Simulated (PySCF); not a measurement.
# Run report: C9H16O2, NMR shielding calculation

C9H16O2, computed with GIAO PBE0/pcSseg-1 NMR shielding, non-relativistic, gas phase (PySCF 2.14.0).

The geometry comes from this level: GFN2-xTB. Figures and captions count atoms from 1; the log counts them from 0 in places.

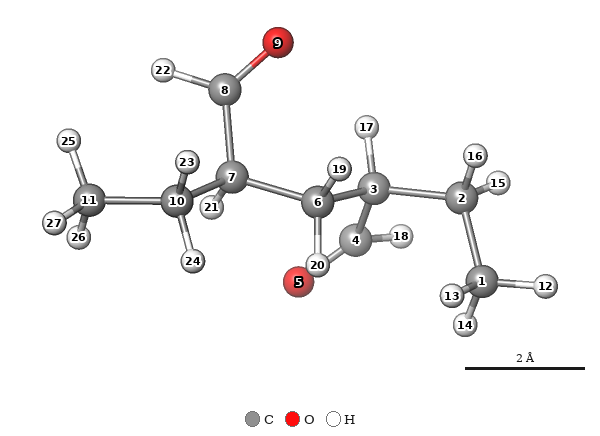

The structure (ball-and-stick view, seen at a tilt; atoms are numbered from 1 in the order of the input). Bond lengths as drawn: C–C 1.50 to 1.54 Å, C–H 1.09 to 1.11 Å and C–O 1.20 Å.

**Results in brief**

| quantity | value |
| --- | --- |
| outcome | converged |
| total energy | −502.378220 hartree |
| HOMO | −7.18 eV |
| LUMO | −0.79 eV |
| dipole moment | 1.25 D |
| isotropic shielding, C | −27.3 to 175.2 ppm |
| isotropic shielding, O | −347.3 to −344.4 ppm |
| isotropic shielding, H | 21.4 to 31.3 ppm |
| hardware | 1 CPU thread, shared host |
| wall time | 72 s |
| peak memory | 1.5 GiB |

**Input file**
```
{"job": {"xc": "PBE0", "basis": "pcSseg-1", "kind": "nmr", "pop": false}, "charge": 0, "multiplicity": 1}
C     -3.213181     0.211346    -0.921632
C     -2.705251     0.117113     0.513074
C     -1.282560    -0.457460     0.612190
C     -1.268617    -1.872810     0.113313
O     -0.457427    -2.364844    -0.622592
C     -0.238160     0.425837    -0.078840
C      1.207124     0.028547     0.244018
C      1.534558     0.192298     1.699442
O      0.783351     0.564890     2.559839
C      2.202665     0.845613    -0.603873
C      3.604469     0.249228    -0.646037
H     -4.253091     0.529778    -0.929064
H     -2.636143     0.932086    -1.494570
H     -3.146302    -0.755449    -1.416489
H     -3.379129    -0.520923     1.089650
H     -2.716110     1.107480     0.971032
H     -1.039093    -0.516387     1.680699
H     -2.110184    -2.477962     0.509094
H     -0.396635     1.461655     0.228448
H     -0.377186     0.357911    -1.158732
H      1.348536    -1.030259    -0.001461
H      2.582271    -0.065640     1.947381
H      2.245350     1.868874    -0.223117
H      1.814649     0.889310    -1.623509
H      4.080169     0.268650     0.330819
H      3.568472    -0.780976    -0.992936
H      4.227558     0.818518    -1.332109
```

The first line tells a small driver script what to run in PySCF; the rest is the geometry in Å.

Launched with:
```bash
OMP_NUM_THREADS=1 python <driver script> task.json out
```

**Output**
```
coarse grid: 21872 points
cycle   1  E = -502.0588552844  dE =  1.410e+00  |g| = 1.061e+00  |ddm| = 4.497e+00
cycle   2  E = -501.4375700607  dE =  6.213e-01  |g| = 2.094e+00  |ddm| = 2.704e+00
cycle   3  E = -502.2790569995  dE = -8.415e-01  |g| = 1.986e-01  |ddm| = 2.045e+00
cycle   4  E = -502.2877501287  dE = -8.693e-03  |g| = 7.394e-02  |ddm| = 2.340e-01
cycle   5  E = -502.2890171991  dE = -1.267e-03  |g| = 1.203e-02  |ddm| = 7.614e-02
cycle   6  E = -502.2890455306  dE = -2.833e-05  |g| = 4.570e-03  |ddm| = 1.360e-02
cycle   7  E = -502.2890495108  dE = -3.980e-06  |g| = 1.644e-03  |ddm| = 5.234e-03
final grid: 209240 points
cycle   8  E = -502.3781590356  dE = -6.648e-05  |g| = 1.701e-02  |ddm| = 5.255e-02
cycle   9  E = -502.3780302424  dE =  1.288e-04  |g| = 3.112e-02  |ddm| = 3.638e-02
cycle  10  E = -502.3782171128  dE = -1.869e-04  |g| = 3.437e-03  |ddm| = 2.436e-02
cycle  11  E = -502.3782196274  dE = -2.515e-06  |g| = 2.656e-04  |ddm| = 2.642e-03
cycle  12  E = -502.3782196406  dE = -1.316e-08  |g| = 1.453e-04  |ddm| = 4.857e-04
cycle  13  E = -502.3782196442  dE = -3.587e-09  |g| = 6.759e-05  |ddm| = 1.680e-04
cycle  14  E = -502.3782196450  dE = -7.942e-10  |g| = 2.054e-05  |ddm| = 6.681e-05
```

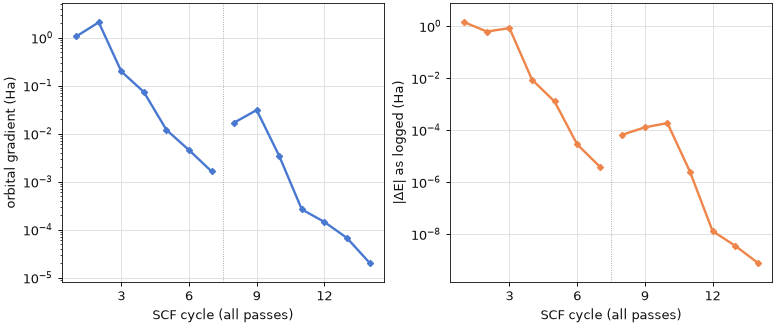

Convergence of the self-consistent field: orbital gradient and size of the energy change against the SCF cycle. The dotted line marks the change from a coarse to the final integration grid. The first 7 cycles use a coarse grid, the final grid takes over at cycle 8, and the field converges after 14 cycles in all.

```
converged SCF energy = -502.3782196450

GIAO shielding tensors (ppm)
atom      isotropic    diamagn.    paramagn.     s11        s22        s33       span
  0 C      175.221     248.626     -73.405    164.607    174.543    186.514     21.907
  1 C      159.684     247.601     -87.917    151.838    155.739    171.475     19.637
  2 C      134.646     255.866    -121.220    100.829    145.340    157.768     56.939
  3 C      -27.321     249.055    -276.376   -124.609    -41.745     84.391    209.000
  4 O     -347.276     406.344    -753.620   -965.548   -446.592    370.312   1335.860
  5 C      153.762     251.235     -97.473    137.752    150.522    173.012     35.260
  6 C      133.521     255.793    -122.272    110.780    143.341    146.442     35.662
  7 C      -25.828     249.994    -275.822   -123.731    -50.488     96.736    220.467
  8 O     -344.388     405.070    -749.458   -989.668   -431.874    388.379   1378.047
  9 C      156.313     247.911     -91.599    136.646    156.047    176.245     39.600
 10 C      171.428     245.441     -74.013    156.175    172.486    185.624     29.449
 11 H       30.704      27.158       3.546     25.875     27.793     38.445     12.570
 12 H       30.678      31.644      -0.965     25.400     31.042     35.593     10.193
 13 H       31.304      30.462       0.842     26.893     29.973     37.045     10.152
 14 H       29.525      31.294      -1.769     24.186     28.511     35.877     11.690
 15 H       29.999      31.852      -1.852     25.797     28.960     35.241      9.444
 16 H       28.545      35.643      -7.098     22.336     29.876     33.424     11.088
 17 H       21.725      29.545      -7.820     18.859     20.258     26.060      7.201
 18 H       30.390      36.373      -5.983     25.527     31.812     33.831      8.303
 19 H       30.211      36.422      -6.212     24.751     32.609     33.273      8.522
 20 H       28.543      36.505      -7.961     21.967     31.043     32.620     10.653
 21 H       21.432      30.323      -8.891     18.085     20.449     25.763      7.677
 22 H       30.306      32.490      -2.183     25.441     30.638     34.840      9.399
 23 H       30.070      33.045      -2.975     24.410     31.804     33.997      9.587
 24 H       30.161      29.105       1.057     25.487     28.464     36.533     11.045
 25 H       30.350      29.511       0.839     25.916     29.175     35.960     10.044
 26 H       30.356      26.420       3.936     25.648     27.577     37.842     12.193
```

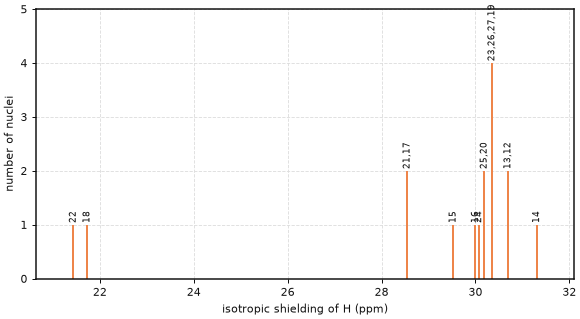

Isotropic shieldings of the hydrogen nuclei in this fixed geometry, labelled by atom number; shielding grows to the right, so chemical shift grows to the left. The least shielded is H22 (21.4 ppm), the most shielded H14 (31.3 ppm).

Hardware: one thread of Arm Neoverse V1. The machine was shared with other jobs.
